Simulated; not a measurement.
**GaIr2: one candidate of a structure search**

Where does this trial cell of GaIr2 go when cell and atoms are let free?

Program: an electronic-structure code. Level of theory: DFT PBE, scalar-relativistic, plane waves, PAW. These are calculated values, not measurements.

### Step 1. The structure to begin with

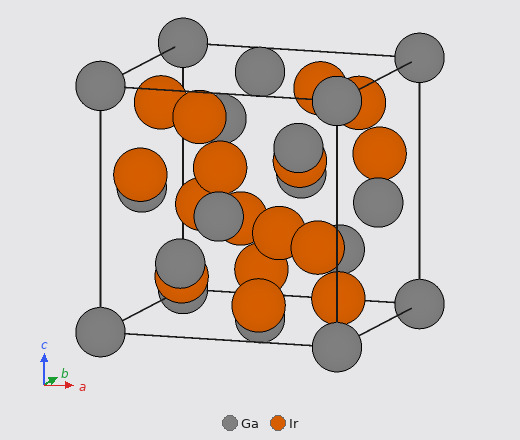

The starting structure, seen slightly off an axis (gallium grey, iridium orange). Atoms on the faces are drawn again on the opposite ones. The cell drawn here is the conventional one.

Structure file:

```
CELL_PARAMETERS angstrom
0.00000 3.56199 3.56199
3.56199 0.00000 3.56199
3.56199 3.56199 0.00000
ATOMIC_POSITIONS crystal
Ga 0.00000 0.00000 0.00000
Ga 0.25000 0.25000 0.25000
Ir 0.62500 0.62500 0.62500
Ir 0.12500 0.62500 0.62500
Ir 0.62500 0.62500 0.12500
Ir 0.62500 0.12500 0.62500
```

The cell is invented: species swapped into a database cell of LaRh2 (Fd-3m, No. 227), with Ga on the La sites and Ir on the Rh sites. Its size is a rough estimate.

### Step 2. A first look at the guess

Input file input.yaml:

```yaml
crystal:
  lattice:
    - [0.0, 3.56199381, 3.56199381]
    - [3.56199381, 0.0, 3.56199381]
    - [3.56199381, 3.56199381, 0.0]
  atoms:
    - { symbol: Ga, position: [0.0, 0.0, 0.0] }
    - { symbol: Ga, position: [0.25, 0.25, 0.25] }
    - { symbol: Ir, position: [0.625, 0.625, 0.625] }
    - { symbol: Ir, position: [0.125, 0.625, 0.625] }
    - { symbol: Ir, position: [0.625, 0.625, 0.125] }
    - { symbol: Ir, position: [0.625, 0.125, 0.625] }
basis:
  ecutwfc: 420
kpoints:
  mp_grid: { grid: [4, 4, 4] }
hamiltonian:
  xc: pbe
scf:
  occupations: { method: gaussian, width: 0.1 }
  lower_state_search: "off"
output:
  forces: true
  stress: true
  eigenvalues: true
```

The run is started by

```console
> dft run input.yaml --threads 1 --pin off --max-ram 2560MiB --backend cpu --events-out ev --progress --plain --runs-dir out
```

Log, cut to the lines that bear on the results:

```text
Warning: RAYON_NUM_THREADS=1 ignored (pool sized by the plan → 1); use --threads N
[...]
Pseudopotentials: kind: paw
Pseudopotential: Ga, paw, valence charge 13, recommended cutoff 420 eV (normal), Ga.paw
Pseudopotential: Ir, paw, valence charge 17, recommended cutoff 420 eV (normal), Ir.paw
Functional definition: PBE
[...]
Crystal: 6 atoms, lattice volume = 90.388 Å³
Basis set: ecut = 420 eV, 1807 PW (Γ), exchange–correlation on 72×72×72 points (8 copies of the dense FFT grid, shifted against one another)
Bands: 57, of which v1, the nominal top of the filled ones, is band 47 counted from 1 (46 counted from 0)
Symmetry: 48 space group operations
Space group: Fd-3m (ITA 227), of the structure as read, at distance tolerance 4.5e-5 Å
[...]
SCF converged after 7 iterations
Free energy (F): -55304.332498 eV
[...]
E sigma→0 (E₀):  -55304.318192 eV
Entropy (-TS):   -0.028614 eV (-4.769 meV/atom)
Fermi energy:    20.159176 eV
[...]
--- Forces (eV/Å), atoms counted from 1 ---
  atom   1  Ga    -0.00000000    -0.00000000     0.00000000
  atom   2  Ga     0.00000000    -0.00000000     0.00000000
  atom   3  Ir     0.00000000    -0.00000000     0.00000000
  atom   4  Ir     0.00000000     0.00000000    -0.00000000
  atom   5  Ir     0.00000000    -0.00000000     0.00000000
  atom   6  Ir     0.00000000     0.00000000     0.00000000
[...]
--- Stress (GPa, compression-positive) ---
       24.282990      -0.000000      -0.000000
       -0.000000      24.282990       0.000000
       -0.000000       0.000000      24.282990
  P = ⅓ Tr σ = 24.2830 GPa (242.830 kbar)
--- Band table (eV; the first three rows and the last of 8) ---
[...]
```

Run time: 2.3 s. Hardware: 1 thread of Arm Neoverse V2, shared host; peak memory 0.35 GiB.

The probe gives pressure 24.3 GPa, largest force 0.00 eV/Å, gap on this mesh none (metal). A cheap, loose relaxation comes first.

[end of part 1 of 3]
